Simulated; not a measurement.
# Electronic density of states of amorphous 86SiO₂-14P₂O₅ (mol %) by PBEsol, PBE, r²SCAN and HSE06

Amorphous 86SiO₂-14P₂O₅ (mol %). The cell has 100 atoms. It was melted and quenched with a classical force field, then relaxed with PBE. The same atoms were then run with PBEsol, PBE, r²SCAN and HSE06, each at the Γ point alone. Each curve has its zero at its own highest filled level.

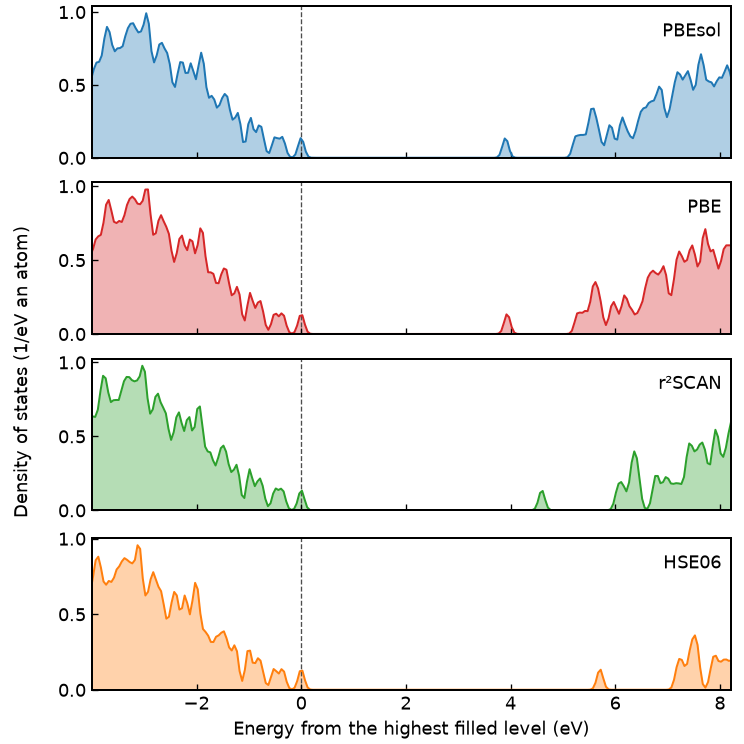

```
functional  gap (eV)
    PBEsol      3.90
       PBE      3.94
    r²SCAN      4.60
     HSE06      5.71
```

The lone PBEsol peak at 3.9 eV is a single level: the Γ point catches only the bottom of that band here and with the other functionals, and more k-points would fill the empty stretch above it. From PBEsol to HSE06 the gap grows by 1.81 eV, from 3.90 to 5.71 eV.

Unless a measurement is named, the values are calculated.

Wall times of the underlying runs (SCF and DOS, Si6P2O17, 100 atoms, k-mesh 1×1×1), all on 4 threads of Arm Neoverse V1, shared host:

| level | cutoff | wall time |
| --- | --- | --- |
| PBE | 420 eV | 26 s |
| HSE06 | 420 eV | 5.9 min |
| r2SCAN | 500 eV | 68 s |
| PBEsol | 420 eV | 26 s |
